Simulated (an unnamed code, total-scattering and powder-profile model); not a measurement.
# A powder scan of Co2P2Ru

Simulated profile: kinematic lines, pseudo-Voigt shape with a Gaussian part from the instrument and a Lorentzian part 0.9λ/(D cos θ) + 4ε tan θ from the sample; no absorption or asymmetry.

Set-up: Cu Kα1+Kα2 X-rays, λ = 1.5406 Å (Kα1); 5° to 90° in steps of 0.01°; instrument width H² = U tan²θ + V tan θ + W with U = 0.00573, V = -0.00711, W = 0.00684 deg²; strongest peak 10000 counts, Poisson noise, background 0.5 % of it at low angle. The phase is pure Co2P2Ru. The structure is made up (other elements in a known structure type) and was relaxed with DFT (PBE) in that symmetry; it need not be stable. Peaks picked from the smoothed scan:

```
2θ (°)  height  FWHM (°)
19.418     1.1     0.117
26.565    23.9     0.125
35.179     2.5     0.153
38.647    41.3     0.162
39.368    15.0     0.155
40.482   100.0     0.167
50.595    32.7     0.117
50.728    17.9     0.041
53.816     3.6     0.121
56.350    12.1     0.117
56.499     7.2     0.047
58.041     3.4     0.118
65.428    11.2     0.116
65.604     6.0     0.070
65.935     7.6     0.106
66.109     3.9     0.080
72.133     7.8     0.128
72.343     4.1     0.082
74.363     6.5     0.128
74.571     3.5     0.085
77.685     0.9     0.125
79.108     6.2     0.135
79.356     3.2     0.083
84.717     1.9     0.141
84.998     1.1     0.084
87.093     1.7     0.133
87.541     2.2     0.132
87.838     1.3     0.129
88.270     8.1     0.161
88.557     4.2     0.094
```

Picked widths are read at half the prominence, so those of peaks with close neighbours or at the end of the range are artefacts. Some picked peaks are Kα2 partners.

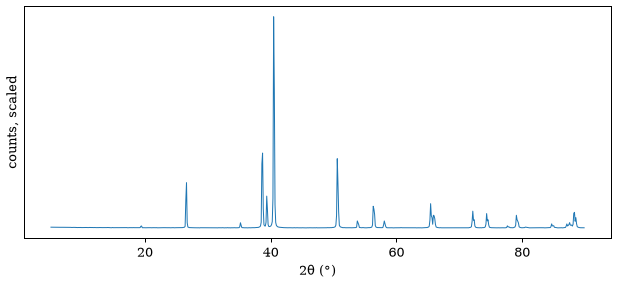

**Task.** Index the well-separated peaks and refine the cell.

On tetragonal axes (1/d² = (h² + k²)/a² + l²/c²) the peaks free of neighbours at other d are 26.565° = 101, 35.179° = 110, 38.647° = 103, 39.368° = 004, 40.482° = 112, 50.595° = 200, 53.816° = 114, 56.350° = 105, 58.041° = 211, 65.428° = 213, 65.935° = 204, 72.133° = 116, 74.363° = 220, 79.108° = 215, 88.270° = 312. Least squares on the picked positions gives a = 3.6051 Å, c = 9.1471 Å, r.m.s. 0.0038° in 2θ. The other picked peaks are weak, overlap or lie at the end of the range, and are left out of the fit. Where Kα1 and Kα2 aren't resolved the maximum lies above the Kα1 position, which biases the cell low.

The simulation used a = 3.6052 Å, c = 9.1472 Å in I4/mmm, with microstrain 0.0005; 22 lines above 0.2 % of the strongest lie in the range and 30 maxima were picked. The fitted edges miss the true ones by up to 0.0001 Å.

All indices obey h+k+l=2n, so the lattice is body-centred (I). The space group sets no further condition on zones or rows. Absences alone leave I4, I-4, I4/m, I422, I4mm, I-4m2, I-42m and I4/mmm; intensities must choose among them.

Measured cost: 92 s on 4 threads of Arm Neoverse V1, shared host (unnamed code, cell relaxation, PBE, spin-polarised, Co2P2Ru, 5 atoms, k-mesh 10×10×10, cutoff 420 eV).

[Logs are printed without paths, hosts, clocks, repeated set-up lines and the standing remarks that a program may print on its own settings, such as how far it seeks lower states.]

[A formula made up here can match a known compound.]
